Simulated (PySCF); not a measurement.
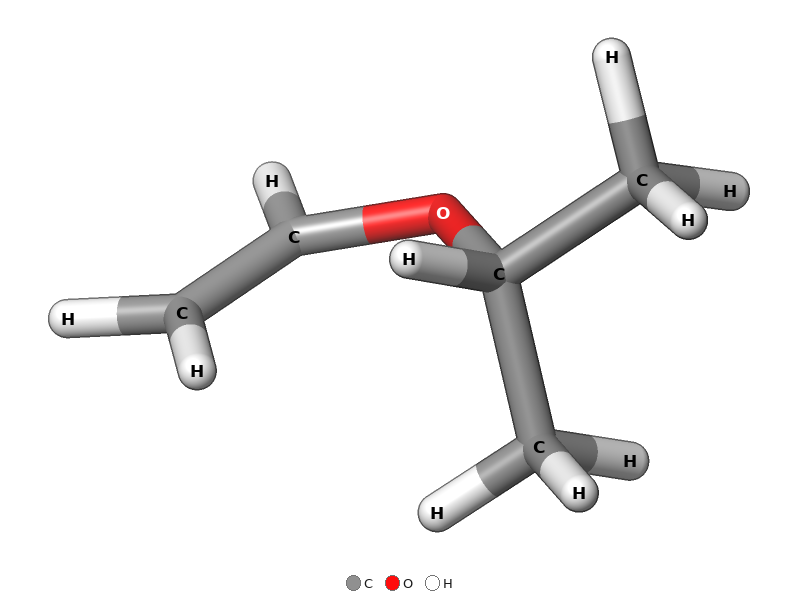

The geometry was computed by an optimisation with GFN2-xTB. No frequency run is at hand to confirm it as a minimum. Level of theory: CAM-B3LYP/def2-SVPD, gas phase (PySCF 2.14.0). Excitations: vertical, linear response.

What does the calculation give?

The species is C5H10O (`C=COC(C)C`).
- dipole moment: 1.09 D
- HOMO energy (Kohn–Sham orbital): −8.02 eV
- LUMO energy (Kohn–Sham orbital): 1.38 eV
- HOMO–LUMO gap: 9.41 eV
- mean static polarisability: 66.4 bohr³
- lowest vertical singlet excitation: 6.57 eV
- its oscillator strength: 0.032
- brightest of the 8 lowest singlets: 6.93 eV
- its oscillator strength: 0.13

The TDDFT CAM-B3LYP/def2-SVPD run behind this (16 atoms in its input) took 38 s on one thread (processor not recorded).
